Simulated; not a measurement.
# Single-point calculation of CH3NO

System: CH3NO.
Method: HF/def2-SVP, RHF.

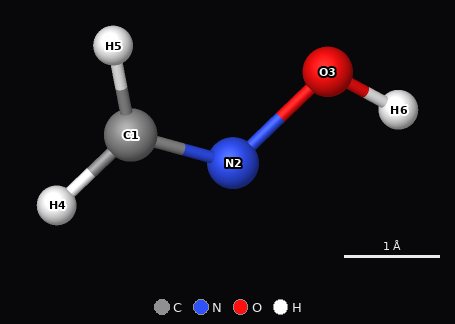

*The structure as given in the input (ball-and-stick view, seen at a tilt; atoms are numbered from 1 in the order of the input).*

Bond lengths as drawn: C–H 1.08 to 1.09 Å, C–N 1.26 Å, H–O 0.97 Å and N–O 1.39 Å.

### Input file
```yaml
crystal:
  periodic: [false, false, false]
  atoms:
    - {symbol: C, position_ang: [-1.137220, 1.660510, -3.008560]}
    - {symbol: N, position_ang: [-0.661990, 1.172980, -1.952630]}
    - {symbol: O, position_ang: [0.637040, 1.541270, -1.642510]}
    - {symbol: H, position_ang: [-2.146220, 1.380380, -3.255420]}
    - {symbol: H, position_ang: [-0.598300, 2.332970, -3.670410]}
    - {symbol: H, position_ang: [0.828200, 1.081060, -0.809650]}
basis:
  gaussian:
    orbitals: def2-SVP
    ghost_atoms: [{symbol: B, position_ang: [0.423740, -1.876170, 2.757730]}, {symbol: C, position_ang: [0.687940, -0.881710, 1.709830]}, {symbol: O, position_ang: [0.886930, -0.106840, 0.891150]}, {symbol: H, position_ang: [0.742550, -1.378470, 3.786230]}, {symbol: H, position_ang: [1.078620, -2.828640, 2.491540]}, {symbol: H, position_ang: [-0.741280, -2.097340, 2.702720]}]
hamiltonian:
  xc: hf
```

Launch command:
```bash
dft run input.yaml --threads 1 --pin off --max-ram 2610MiB --events-out events.jsonl --progress --plain --runs-dir runs
```

### Output
```
Functional definition: HF
  name "HF"
  exchange = exact_x
  correlation = 0
1166 factors; their error is unknown
mean field evaluation 1: about -4589.3943 eV, gradient 2.4e1 eV
mean field evaluation 2: about -4590.6023 eV, gradient 9.4e0 eV
mean field evaluation 4: about -4590.7974 eV, gradient 7.0e-1 eV
mean field evaluation 8: about -4590.8914 eV, gradient 2.8e-1 eV
mean field -4590.89157381 eV, -168.7121535194 hartree, gradient 8.0e-6 eV, S^2 0.000000; 0 other end points of the search recorded, 0 dependent functions left out
reference -4590.89157381 eV, -168.7121535194 hartree; 12, 12 occupied and 102, 102 virtual orbitals, 1166 factors
Total energy: -4590.89157381 eV, -168.7121535194 hartree
```

### Summary

```tsv
quantity	value
outcome	converged
total energy	−168.712154 hartree
basis functions	114
SCF solution under orbital rotations	stable
hardware	1 thread of Intel Xeon @ 2.70GHz, 189 GiB of memory available, shared host
wall time	1 s
peak memory	0.14 GiB
```
